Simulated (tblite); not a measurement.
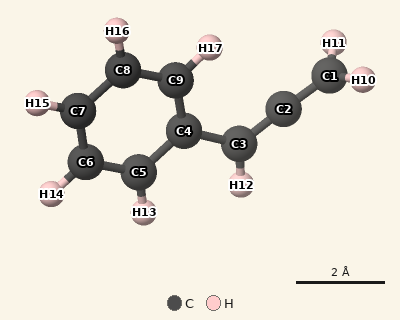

C$_{9}$H$_{8}$, before the relaxation. A ball-and-stick model, seen at a tilt.

Method: tblite 0.8.0, GFN2-xTB geometry optimisation, gas phase.

```xyz
17

C     3.5326    0.5949   -0.1577
C     2.4664   -0.1385    0.0023
C     1.4321   -0.8979    0.1865
C     0.0314   -0.4173    0.0820
C    -1.0101   -1.3435    0.3051
C    -2.3502   -0.9392    0.2166
C    -2.6573    0.3908   -0.0714
C    -1.6298    1.3153   -0.2717
C    -0.2949    0.9037   -0.1962
H     3.9726    1.1118    0.6868
H     3.9611    0.7139   -1.1418
H     1.5707   -1.9479    0.4127
H    -0.7965   -2.3820    0.5332
H    -3.1360   -1.6623    0.3796
H    -3.6997    0.7107   -0.1269
H    -1.8783    2.3478   -0.4879
H     0.4790    1.6517   -0.3612
```

Where does the relaxation end?

Answer. H17 moves most after the best rigid fit: 0.065 Å. By element the largest moves are H 0.065 Å, C 0.047 Å. Among the contacts that change: C3–C4 1.485 → 1.459 Å, C5–C6 1.403 → 1.382 Å, C4–C5 1.412 → 1.394 Å, C7–H15 1.092 → 1.080 Å. Among the angles between lasting bonds that change: H10–C1–H11 119.8° → 116.2°, C8–C9–H17 117.9° → 120.4°, C4–C9–H17 121.1° → 119.0°. The energy falls by 6.78 kJ/mol in 36 geometry steps.

The structure at the end:

```xyz
17

C     3.4898    0.6135   -0.1597
C     2.4525   -0.1378    0.0130
C     1.4033   -0.8945    0.1845
C     0.0205   -0.4395    0.0946
C    -1.0209   -1.3434    0.2977
C    -2.3373   -0.9299    0.2183
C    -2.6360    0.3919   -0.0658
C    -1.6085    1.2995   -0.2715
C    -0.2924    0.8900   -0.1916
H     3.9584    1.1368    0.6593
H     3.9408    0.7469   -1.1308
H     1.5450   -1.9448    0.4119
H    -0.7952   -2.3772    0.5201
H    -3.1342   -1.6414    0.3799
H    -3.6650    0.7142   -0.1263
H    -1.8382    2.3319   -0.4943
H     0.5106    1.5957   -0.3492
```

After the run, drawn alike:

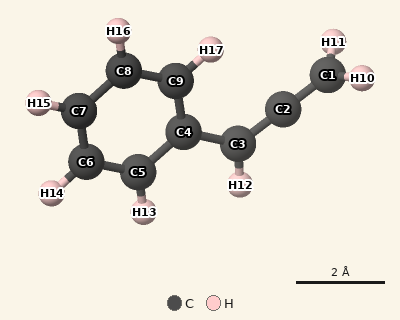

Time and hardware: the GFN2-xTB geometry optimisation behind this (17 atoms in its input) took 0.16 s of wall time on one thread of Arm Neoverse V2, with a peak memory of 0.18 GiB. The host was shared with other jobs.
